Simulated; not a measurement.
# Simulated STM of Ir(100)-c(2x2)-Pb surface alloy, part 2 of 3

Aim: Tersoff-Hamann images and vacuum spectra of Ir(100)-c(2x2)-Pb surface alloy.

Plane-wave DFT, PBE, built-in PAW (the session's first sound run).

So far, work function, upper face (eV): step 2 (relaxation) 3.78.

### Step 3. Images and spectra

This step: plane-wave DFT, PBE, built-in PAW; Tersoff-Hamann images.

In the Tersoff-Hamann model the current follows the density of the states between the Fermi level and the bias, at the tip's place. That density is a faint tail, so the mesh is dense, empty bands are added and converged tightly, and narrow windows give the spectrum.

The input, input.yaml:

```yaml
crystal:
  lattice:
    - [3.84, 0.0, 0.0]
    - [0.0, 3.84, 0.0]
    - [0.0, 0.0, 23.14]
  atoms:
    - { symbol: Ir, position: [0.0, 0.5, 0.3673292999] }
    - { symbol: Ir, position: [0.5, 0.0, 0.3673292999] }
    - { symbol: Ir, position: [0.0, 0.0, 0.4503025065] }
    - { symbol: Ir, position: [0.5, 0.5, 0.4503025065] }
    - { symbol: Ir, position: [0.0, 0.5, 0.5328547762] }
    - { symbol: Ir, position: [0.5, 0.0, 0.5328547762] }
    - { symbol: Ir, position: [0.0, 0.0, 0.6144207725] }
    - { symbol: Pb, position: [0.5, 0.5, 0.6515143551] }
kpoints:
  mp_grid: { grid: [16, 16, 1] }
hamiltonian:
  xc: pbe
scf:
  occupations: { method: fermi_dirac, width: 0.05 }
  convergence: { dr2_threshold: 1.0e-09 }
  n_extra_bands: 18
efield:
  axis: 3
  dipole_correction: true
  ramp_position: 0.97
  ramp_width: 0.06
output:
  band_densities:
    - { e_range: [-0.05, 0] }
    - { e_range: [-0.4, 0] }
    - { e_range: [-1.2, 0] }
    - { e_range: [0, 0.05] }
    - { e_range: [0, 0.4] }
    - { e_range: [0, 1.2] }
    - { e_range: [-2.0, -1.8] }
    - { e_range: [-1.8, -1.6] }
    - { e_range: [-1.6, -1.4] }
    - { e_range: [-1.4, -1.2] }
    - { e_range: [-1.2, -1.0] }
    - { e_range: [-1.0, -0.8] }
    - { e_range: [-0.8, -0.6] }
    - { e_range: [-0.6, -0.4] }
    - { e_range: [-0.4, -0.2] }
    - { e_range: [-0.2, 0.0] }
    - { e_range: [0.0, 0.2] }
    - { e_range: [0.2, 0.4] }
    - { e_range: [0.4, 0.6] }
    - { e_range: [0.6, 0.8] }
    - { e_range: [0.8, 1.0] }
    - { e_range: [1.0, 1.2] }
    - { e_range: [1.2, 1.4] }
    - { e_range: [1.4, 1.6] }
    - { e_range: [1.6, 1.8] }
    - { e_range: [1.8, 2.0] }
  band_residual_tolerance: 0.0001
  dos: { projected: true, e_range: [-5, 4] }
  write_potential: true
  write_density: true
  volumetric_format: npy
```

On the command line:

```
dft run input.yaml --threads 2 --pin off --max-ram 3072MiB --backend cpu --events-out ev --progress --plain --runs-dir out
```

Numbers of over 12 decimals in the logs are rounded to 6 here.

What it wrote:

```text
[...]
Crystal: 8 atoms, lattice volume = 341.213 Å³
Basis set: ecut = 420 eV, 6717 PW (Γ)
Bands: 85, of which v1, the nominal top of the filled ones, is band 67 counted from 1 (66 counted from 0)
Symmetry: 8 space group operations
[...]
k-points: 45 of 256
[...]
SCF iter   1: F=—  HF=-95449.546999 eV  |F-HF|=—  |Δ(HF+E_count)|=         —  Δρ=9.82e-3  dr2=2.19e0  ethr=1.77e-3  p=0.136 e·Å  D=7.21e-2 V/Å  ΔV_dip=-1.67 eV  dr2_dipole=2.46e-1  V_vac-E_F(+/−)=3.60/5.27 eV  ⟨swp⟩=8.0  Hψ=17287  notcnv=0  defer=90
[...]
SCF iter  11: F=-95449.466704 eV  HF=-95449.466704 eV  |F-HF|=7.42e-10  |Δ(HF+E_count)|=   4.77e-9  Δρ=2.06e-7  dr2=4.19e-10  ethr=1.00e-12  p=0.138 e·Å  D=7.30e-2 V/Å  ΔV_dip=-1.69 eV  dr2_dipole=6.15e-14  V_vac-E_F(+/−)=3.77/5.46 eV  ⟨swp⟩=18.4  Hψ=15478  notcnv=0
SCF 1 converged in 11 iterations: F = -95449.466704 eV  dr2 = 4.19e-10
[...]
WARN: The output density's exchange-correlation potential varies sharply where the density is thin. Do not read a vacuum level from v_tot or v_xc, or from such a field of the output density. On a cell that repeats whose density bears no net charge and no dipole along the vacuum's axis use v_es (v_loc + v_h of the components); under efield.dipole_correction with no amplitude use v_es + v_field, which holds any externa [...]
SCF converged after 11 iterations
Free energy (F): -95449.466704 eV
[...]
Internal energy: -95449.393938 eV  (E = F + TS)
E sigma→0 (E₀):  -95449.430321 eV
Entropy (-TS):   -0.072766 eV (-9.096 meV/atom)
Fermi energy:    5.458366 eV
Dipole field:    D = 0.073004 V/Å  (p = 0.137661 e·Å, saw-weighted, corrected)
Work function:   Φ+ = 3.7698 eV   Φ− = 5.4591 eV
[...]
--- Band table (eV; the first three rows and the last of 45) ---
  k-point 0: bands = [... 63 lower, 5.5786, 5.7939, 6.1796, 6.4323, 6.4344, 6.4344, 6.4857, 6.9650, ... 14 higher]
  k-point 1: bands = [... 63 lower, 5.5704, 5.7125, 5.9079, 6.1521, 6.4297, 6.4454, 6.7221, 7.0334, ... 14 higher]
  k-point 2: bands = [... 63 lower, 5.4701, 5.5976, 5.8123, 6.0661, 6.1675, 6.3545, 6.4272, 6.7782, ... 14 higher]
  k-point 44: bands = [... 63 lower, 4.8553, 5.3812, 5.4092, 5.8435, 5.8435, 6.0738, 6.1334, 6.3984, ... 14 higher]
--- Band densities, each state counted as filled ---
  window                                       electrons  max residual (eV)  cut levels
  e_range: [-0.05, 0]                           0.218750             4.7e-6           0
  e_range: [-0.4, 0]                            3.578125             4.7e-6           0
  e_range: [-1.2, 0]                           12.179688             4.7e-6           0
  e_range: [0, 0.05]                            0.281250             6.1e-6           0
  e_range: [0, 0.4]                             3.671875             3.2e-5           0
  e_range: [0, 1.2]                            10.921875             4.4e-5           0
  e_range: [-2, -1.8]                           1.906250             2.4e-6           0
  e_range: [-1.8, -1.6]                         1.781250             2.5e-6           0
  e_range: [-1.6, -1.4]                         1.921875             3.2e-6           0
  e_range: [-1.4, -1.2]                         2.195312             3.0e-6           0
  e_range: [-1.2, -1]                           2.085938             2.6e-6           0
  e_range: [-1, -0.8]                           1.921875             3.1e-6           0
  e_range: [-0.8, -0.6]                         2.570312             3.1e-6           0
  e_range: [-0.6, -0.4]                         2.023438             3.2e-6           0
  e_range: [-0.4, -0.2]                         1.796875             3.1e-6           0
  e_range: [-0.2, 0]                            1.781250             4.7e-6           0
  e_range: [0, 0.2]                             1.929688             3.2e-5           0
  e_range: [0.2, 0.4]                           1.742188             2.8e-5           0
  e_range: [0.4, 0.6]                           1.531250             4.1e-5           0
  e_range: [0.6, 0.8]                           1.570312             4.1e-5           0
  e_range: [0.8, 1]                             2.312500             4.4e-5           0
  e_range: [1, 1.2]                             1.835938             4.3e-5           0
  e_range: [1.2, 1.4]                           1.265625             4.5e-5           0
  e_range: [1.4, 1.6]                           0.539062             2.9e-5           0
  e_range: [1.6, 1.8]                           0.968750             2.8e-5           0
  e_range: [1.8, 2]                             0.453125             2.0e-5           0
```

The job ended after 3.1 min (2 threads of Arm Neoverse N1, shared host; peak memory 1.5 GiB; 6.2 min of CPU time).

In the SCF lines HF is the Harris–Foulkes energy and dr2 the Hartree energy of the density residual, in eV; the loop may stop once dr2 is under the threshold and the program's other checks hold. Hψ counts applications of the Hamiltonian.

This step gave:

```yaml
energy_at_zero_smearing: -95449.4303 eV
work_function_upper_face: 3.770 eV
work_function_lower_face: 5.459 eV
dipole_along_the_normal: 0.1377 e·Å
decay_constant_at_minus_0p05_v: 1.373 Å⁻¹
decay_constant_at_minus_0p4_v: 1.142 Å⁻¹
decay_constant_at_minus_1p2_v: 1.192 Å⁻¹
decay_constant_at_plus_0p05_v: 1.128 Å⁻¹
decay_constant_at_plus_0p4_v: 1.060 Å⁻¹
decay_constant_at_plus_1p2_v: 1.006 Å⁻¹
step_between_the_vacuum_levels: -1.689 eV
```

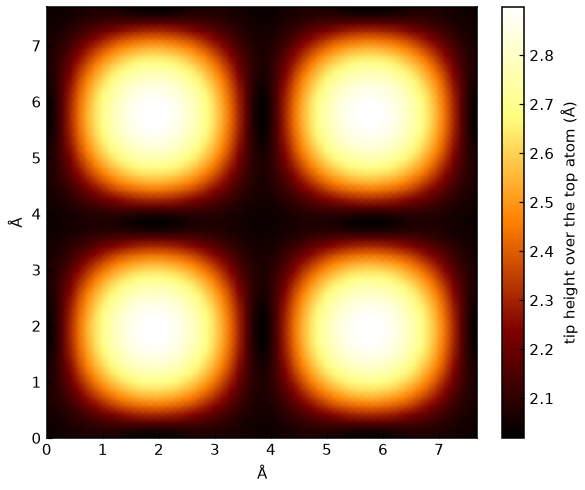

Tip height over the top atom over a1 and a2. Constant current at the density 2.606e-05 e/Å^3, sample bias +0.05 V. The cell is repeated, with its origin at the lower left corner.

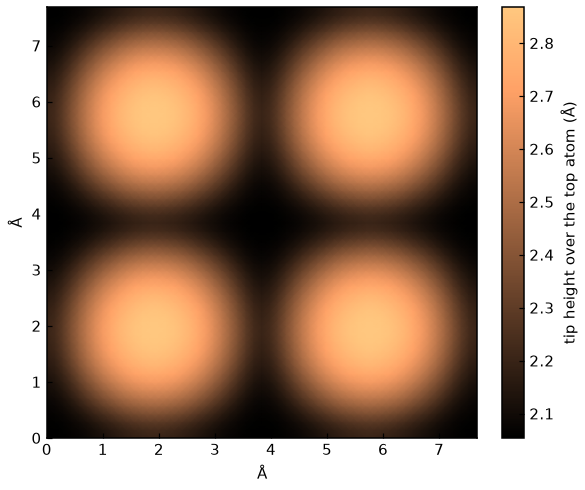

Tip height over the top atom over a1 and a2. Constant current at the density 4.312e-04 e/Å^3, sample bias +0.4 V. The cell is repeated, with its origin at the lower left corner.

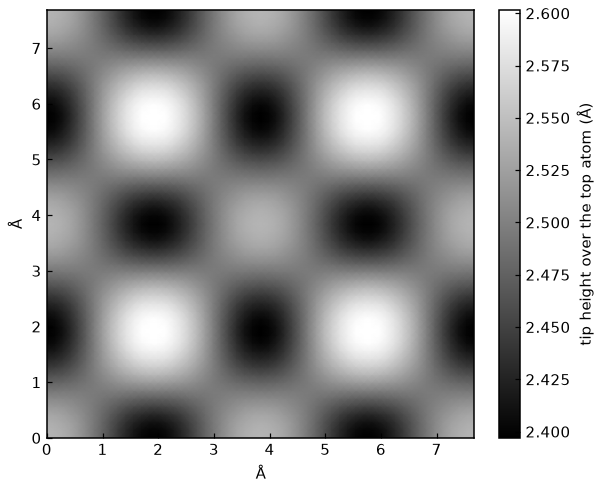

Tip height over the top atom over a1 and a2. Constant current at the density 6.078e-04 e/Å^3, sample bias -1.2 V. The cell is repeated, with its origin at the lower left corner.

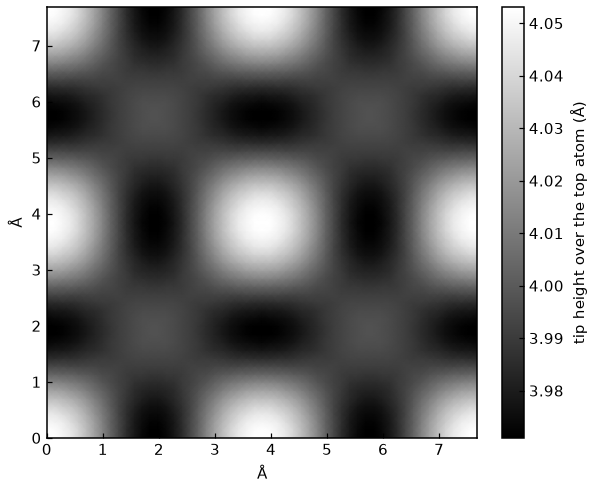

Tip height over the top atom over a1 and a2. Constant current at the density 1.774e-05 e/Å^3, sample bias -1.2 V. The cell is repeated, with its origin at the lower left corner.

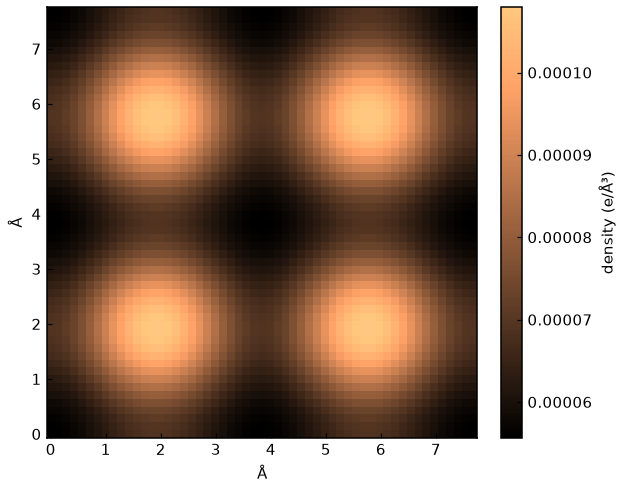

Density over a1 and a2. Constant height 4 Å over the top atom, sample bias +1.2 V. The cell is repeated, with its origin at the lower left corner.

The local density of states 4 A over the top atom by energy, zero at the Fermi level; values in e/(Å³ eV):

| energy (eV) | mean over the cell | over Pb (atom 8) | over Ir (atom 7) |
| --- | --- | --- | --- |
| -1.90 | 1.1e-5 | 1.1e-5 | 1.0e-5 |
| -1.70 | 1.0e-5 | 1.1e-5 | 1.0e-5 |
| -1.50 | 2.4e-5 | 2.5e-5 | 2.4e-5 |
| -1.30 | 2.3e-5 | 2.7e-5 | 2.4e-5 |
| -1.10 | 1.2e-5 | 1.3e-5 | 1.2e-5 |
| -0.90 | 7.5e-6 | 6.2e-6 | 9.1e-6 |
| -0.70 | 2.8e-5 | 1.7e-5 | 4.0e-5 |
| -0.50 | 1.1e-5 | 9.9e-6 | 1.2e-5 |
| -0.30 | 1.2e-5 | 1.1e-5 | 1.3e-5 |
| -0.10 | 1.9e-5 | 3.1e-5 | 1.5e-5 |
| -0.03 | 8.8e-6 | 3.0e-5 | 1.0e-7 |
| 0.03 | 1.8e-5 | 3.1e-5 | 1.2e-5 |
| 0.10 | 3.5e-5 | 6.0e-5 | 2.2e-5 |
| 0.30 | 5.8e-5 | 8.2e-5 | 4.4e-5 |
| 0.50 | 3.7e-5 | 4.8e-5 | 3.1e-5 |
| 0.70 | 2.3e-5 | 2.0e-5 | 3.0e-5 |
| 0.90 | 1.0e-4 | 1.3e-4 | 8.3e-5 |
| 1.10 | 1.2e-4 | 2.0e-4 | 6.7e-5 |
| 1.30 | 1.7e-4 | 2.0e-4 | 1.5e-4 |
| 1.50 | 1.8e-4 | 2.4e-4 | 1.3e-4 |
| 1.70 | 3.7e-4 | 5.5e-4 | 2.4e-4 |
| 1.90 | 2.2e-4 | 3.8e-4 | 1.0e-4 |

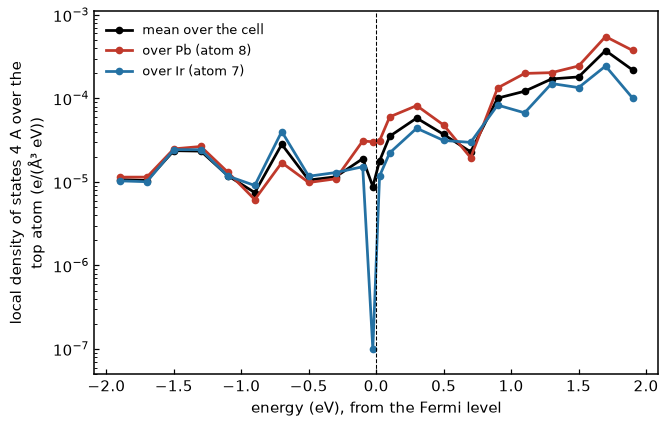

Local density of states 4 A over the top atom, plotted against energy.

States from 0 to 0.4 eV. The planar mean of the window's density by height over the top atom:

| height over the top atom (Å) | planar mean of the window's density (e/Å³) |
| --- | --- |
| 1.50 | 0.00304 |
| 1.75 | 0.00193 |
| 2.00 | 0.00119 |
| 2.25 | 7.2e-4 |
| 2.50 | 4.3e-4 |
| 2.75 | 2.6e-4 |
| 3.00 | 1.5e-4 |
| 3.25 | 9.1e-5 |
| 3.50 | 5.4e-5 |
| 3.75 | 3.2e-5 |
| 4.00 | 1.9e-5 |
| 4.25 | 1.1e-5 |
| 4.50 | 6.4e-6 |
| 4.75 | 3.8e-6 |
| 5.00 | 2.2e-6 |
| 5.25 | 1.3e-6 |
| 5.50 | 7.6e-7 |
| 5.75 | 4.5e-7 |
| 6.00 | 2.6e-7 |
| 6.25 | 1.5e-7 |
| 6.50 | 9.0e-8 |
| 6.75 | 5.3e-8 |

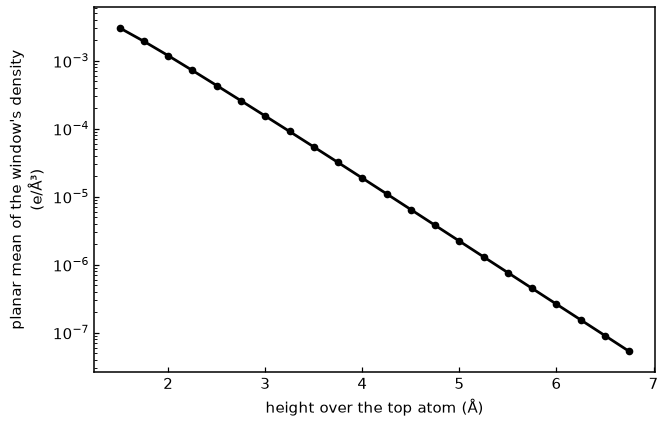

Planar mean of the window's density against height over the top atom.

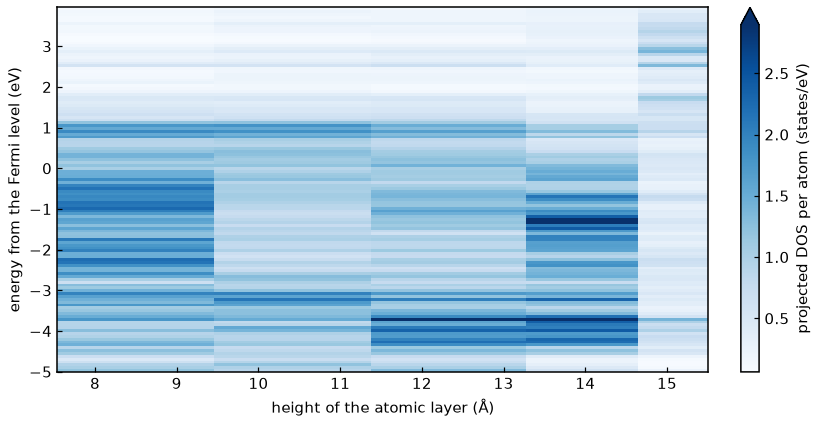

Projected DOS per atom over height of the atomic layer and energy from the Fermi level. Layers: Ir2 Ir2 Ir2 Ir Pb from below.

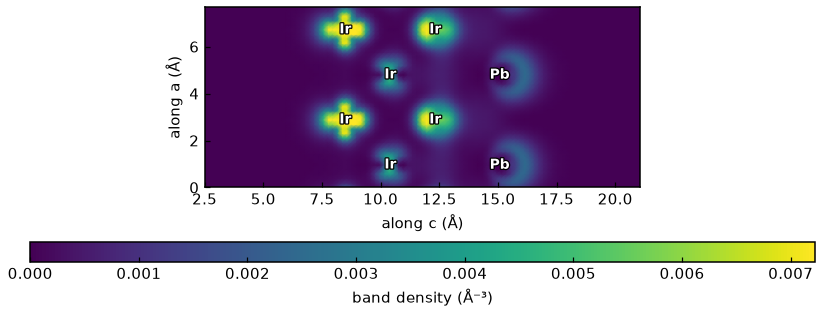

Band density in the ca plane at fractional y = 0.500, with atoms of Ir and Pb within 0.2 Å of it. The map starts off the cell's origin, so that atoms lie inside it. The far vacuum is left out of the map.

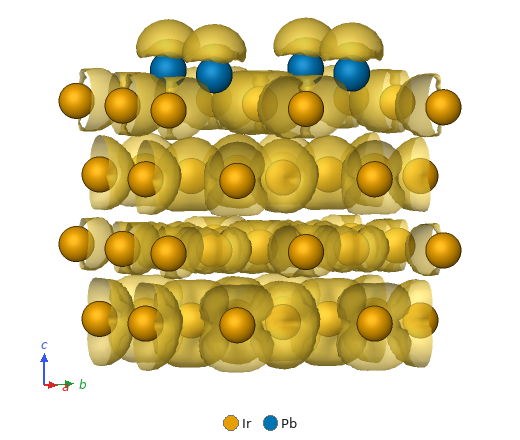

Surface of band density = 0.0019 Å⁻³, which holds about 70 % of the integral of its size. 2×2×1 cells are drawn.

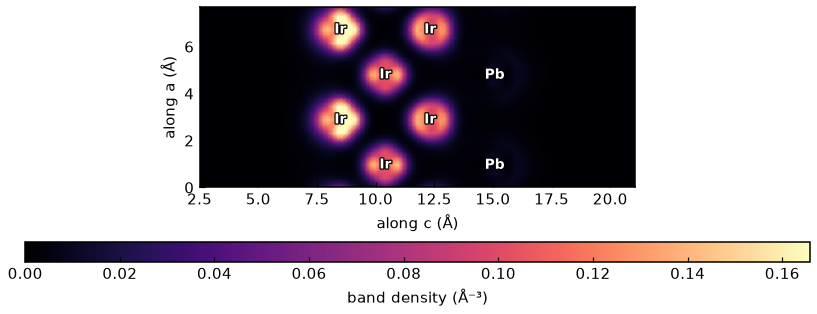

Band density in the ca plane at fractional y = 0.500, with atoms of Ir and Pb within 0.2 Å of it. The map starts off the cell's origin, so that atoms lie inside it. The far vacuum is left out of the map.

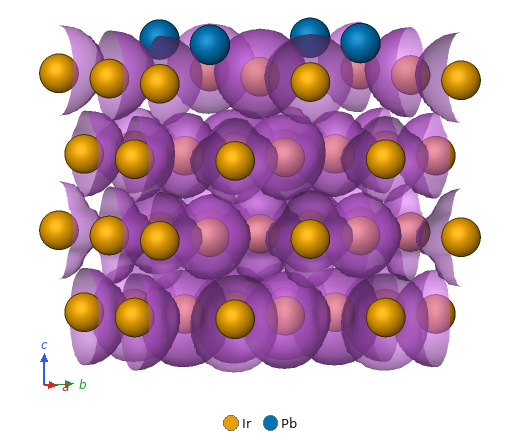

Surface of band density = 0.031 Å⁻³, which holds about 70 % of the integral of its size. 2×2×1 cells are drawn.

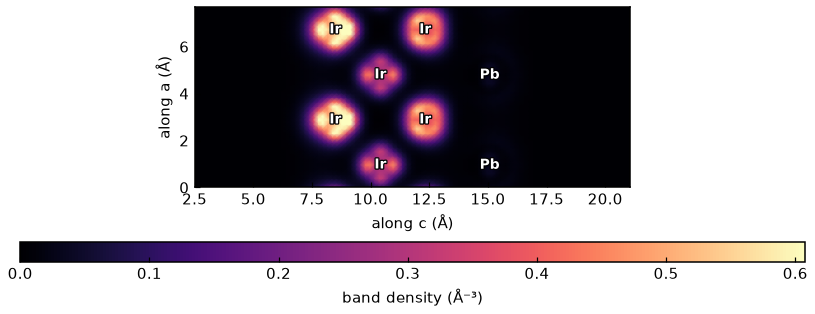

Band density in the ca plane at fractional y = 0.500, with atoms of Ir and Pb within 0.2 Å of it. The map starts off the cell's origin, so that atoms lie inside it. The far vacuum is left out of the map.

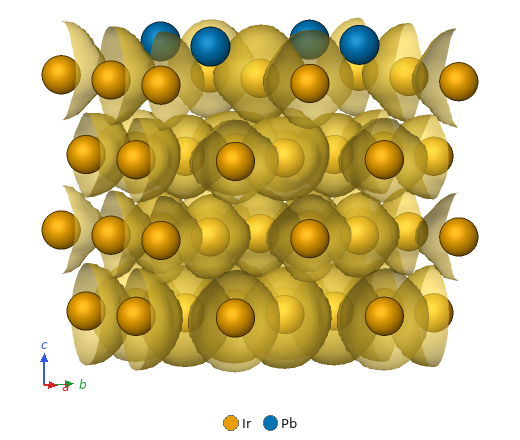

Surface of band density = 0.096 Å⁻³, which holds about 70 % of the integral of its size. 2×2×1 cells are drawn.

By hand: a state at energy E under a flat barrier decays with κ = 0.512 √(barrier in eV) Å⁻¹. For the window at +0.05 V the mean barrier is 3.77 − (+0.03) = 3.74 eV, so κ = 0.99 Å⁻¹ for states at the zone centre; the fit gives 1.13 Å⁻¹. It is larger, as for states with momentum along the surface, which decay faster.

Over the biases and setpoints the corrugation runs from 0.083 to 1.7 Å.

[end of part 2 of 3]

[Logs are printed without paths, hosts, clocks, repeated set-up lines and the standing remarks that a program may print on its own settings, such as how far it seeks lower states.]

[Hosts, paths, dates, database ids (printed as entryN), source tags and the programs' standing remarks are cut or masked in the printed files.]
